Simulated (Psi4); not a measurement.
**UB3LYP/cc-pVTZ-DK (sfX2C, sweep point 2) run of [C4H2]+ (SMILES C#C[C]=[CH+])**

Aim: the vertical ionisation energy of [C4H2]+ at UB3LYP/cc-pVTZ-DK (sfX2C, sweep point 2), from 2 runs. 

The calculation is run with Psi4 1.11.

### Step 1. The molecule

The species is [C4H2]+ (6 atoms), meant as a doublet with charge +1. As SMILES, `C#C[C]=[CH+]`. The shape is that of a GFN2-xTB optimisation.

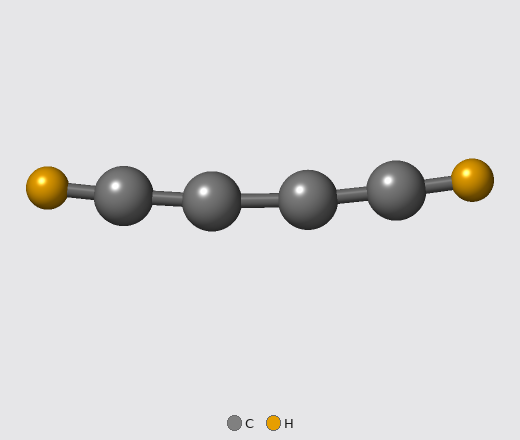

Viewed from a chosen angle; carbon grey, hydrogen amber.

### Step 2. A single-point energy at UB3LYP/cc-pVTZ-DK (sfX2C, sweep point 2)

File input.inp:

```
memory 1600 MB

molecule {
  1 2
  C      3.43894250    -0.73587825    -0.65567827
  C      1.20823419    -0.12776438    -0.40124555
  C     -1.21654899     0.40115106     0.04091257
  C     -3.44151253     0.74670638     0.62423323
  H      5.36833397    -1.29019161    -0.79024567
  H     -5.35744915     1.00597681     1.18198590
  units bohr
  symmetry c1
}

set {
  reference            uks
  puream               true
  scf_type             pk
  dft_radial_points    99
  dft_spherical_points 590
  maxiter              150
  relativistic         x2c
}

energy("b3lyp/cc-pVTZ-DK")
print_variables()
```

Started as:

```
$ psi4 input.inp input.out -n 1
```

input.out:

```text
[...]
  Running in c1 symmetry.
[...]
  Nuclear repulsion =   77.020939602099787
[...]
  Multiplicity = 2
[...]
  Nalpha       = 13
  Nbeta        = 12
[...]
    Number of basis functions: 148
[...]
    WARNING: The X2C and Dirac Hamiltonians have substatially different eigenvalues!
             This is probably caused by the recontraction of the basis set.
[...]
   @UKS iter   1:  -153.11176317712028   -3.36569e-01   3.56477e-03 ADIIS/DIIS
[...]
   @UKS iter  10:  -153.24327809279541   -3.87755e-08   6.76082e-07 DIIS
[...]
   @S^2 Observed:                7.663316022E-01
[...]
    Orbital Energies [Eh]
    ---------------------
    Alpha Occupied:
       1A    -10.503217     2A    -10.503190     3A    -10.492973
       4A    -10.492078     5A     -1.089859     6A     -1.036107
       7A     -0.913811     8A     -0.798394     9A     -0.781517
      10A     -0.642077    11A     -0.626143    12A     -0.553677
      13A     -0.531359
    Alpha Virtual:
      14A     -0.313943    15A     -0.297423    16A     -0.142489
      17A     -0.115983    18A     -0.115610    19A     -0.113913
      20A     -0.061149    21A     -0.037368    22A     -0.003973
      23A      0.047281    24A      0.056519    25A      0.060381
[...]
  @UKS Final Energy:  -153.24327809279541
   => Energetics <=
    Nuclear Repulsion Energy =             77.0209396020997872
    One-Electron Energy =                -350.4590087616584242
    Two-Electron Energy =                 137.9928263188267863
    DFT Exchange-Correlation Energy =     -17.7980352520635741
    Empirical Dispersion Energy =           0.0000000000000000
    VV10 Nonlocal Energy =                  0.0000000000000000
    Total Energy =                       -153.2432780927954070
[...]
 Multipole Moments:
 ------------------------------------------------------------------------------------
     Multipole            Electronic (a.u.)      Nuclear  (a.u.)        Total (a.u.)
 ------------------------------------------------------------------------------------
 L = 1.  Multiply by 2.5417464519 to convert [e a0] to [Debye]
 Dipole X            :         -0.0049488            0.0077733            0.0028245
 Dipole Y            :          0.1273884           -0.2029699           -0.0755814
 Dipole Z            :         -0.1745116            0.2797673            0.1052558
 Magnitude           :                                                    0.1296121
[...]
```

It took 42 s on 1 thread of Intel Xeon Platinum 8488C (Sapphire Rapids), shared host; peak memory 1.3 GiB.

### Step 3. Singlet [C4H2]2+

File c4h2.in:

```
memory 1.6 GB

molecule {
  2 1
  C      3.43894250    -0.73587825    -0.65567827
  C      1.20823419    -0.12776438    -0.40124555
  C     -1.21654899     0.40115106     0.04091257
  C     -3.44151253     0.74670638     0.62423323
  H      5.36833397    -1.29019161    -0.79024567
  H     -5.35744915     1.00597681     1.18198590
  units bohr
  symmetry c1
}

set puream true
set scf_type pk
set dft_radial_points 99
set dft_spherical_points 590
set relativistic x2c

e_tot, wfn = energy('b3lyp/cc-pVTZ-DK', return_wfn=True)
```

Started as:

```
$ psi4 -n 1 c4h2.in c4h2.out
```

c4h2.out:

```text
[...]
  Running in c1 symmetry.
[...]
  Nuclear repulsion =   77.020939602099787
[...]
  Multiplicity = 1
[...]
  Nalpha       = 12
  Nbeta        = 12
[...]
    Number of basis functions: 148
[...]
    WARNING: The X2C and Dirac Hamiltonians have substatially different eigenvalues!
             This is probably caused by the recontraction of the basis set.
[...]
   @RKS iter   1:  -152.54246704786115    2.32727e-01   2.35107e-03 ADIIS/DIIS
[...]
   @RKS iter   8:  -152.59087845837200   -3.03623e-08   4.47634e-07 DIIS
[...]
    Orbital Energies [Eh]
    ---------------------
    Doubly Occupied:
       1A    -10.814363     2A    -10.814354     3A    -10.786763
       4A    -10.785840     5A     -1.369491     6A     -1.317577
       7A     -1.189937     8A     -1.055772     9A     -1.044500
      10A     -0.898461    11A     -0.891835    12A     -0.803606
[...]
  @RKS Final Energy:  -152.59087845837200
   => Energetics <=
    Nuclear Repulsion Energy =             77.0209396020997872
    One-Electron Energy =                -343.0572691032637067
    Two-Electron Energy =                 130.9619121981536978
    DFT Exchange-Correlation Energy =     -17.5164611553618208
    Empirical Dispersion Energy =           0.0000000000000000
    VV10 Nonlocal Energy =                  0.0000000000000000
    Total Energy =                       -152.5908784583720035
[...]
 Multipole Moments:
 ------------------------------------------------------------------------------------
     Multipole            Electronic (a.u.)      Nuclear  (a.u.)        Total (a.u.)
 ------------------------------------------------------------------------------------
 L = 1.  Multiply by 2.5417464519 to convert [e a0] to [Debye]
 Dipole X            :         -0.0042334            0.0077733            0.0035399
 Dipole Y            :          0.1158468           -0.2029699           -0.0871231
 Dipole Z            :         -0.1607299            0.2797673            0.1190375
 Magnitude           :                                                    0.1475564
[...]
```

Wall time 28 s (1 thread of Intel Xeon Platinum 8488C (Sapphire Rapids), shared host); peak memory 1.3 GiB.

### Step 4. Outcome

At UB3LYP/cc-pVTZ-DK (sfX2C, sweep point 2):

| quantity | value |
| --- | --- |
| doublet [C4H2]+: total energy | -153.24328 Eh |
| doublet [C4H2]+: HOMO energy (highest over α and β) | -14.23 eV |
| doublet [C4H2]+: LUMO energy (lowest over α and β) | -12.26 eV |
| doublet [C4H2]+: ⟨S²⟩ | 0.766 |
| singlet [C4H2]2+: total energy | -152.59088 Eh |
| singlet [C4H2]2+: HOMO energy | -21.87 eV |
| singlet [C4H2]2+: LUMO energy | -20.44 eV |
| singlet [C4H2]2+: HOMO–LUMO gap | 1.43 eV |
| vertical ionisation energy (to the singlet dication) | 17.753 eV |

**Reading.** The vertical ionisation energy comes to 17.75 eV (409 kcal/mol). Only the singlet of the ionised species was computed; a triplet could lie lower.
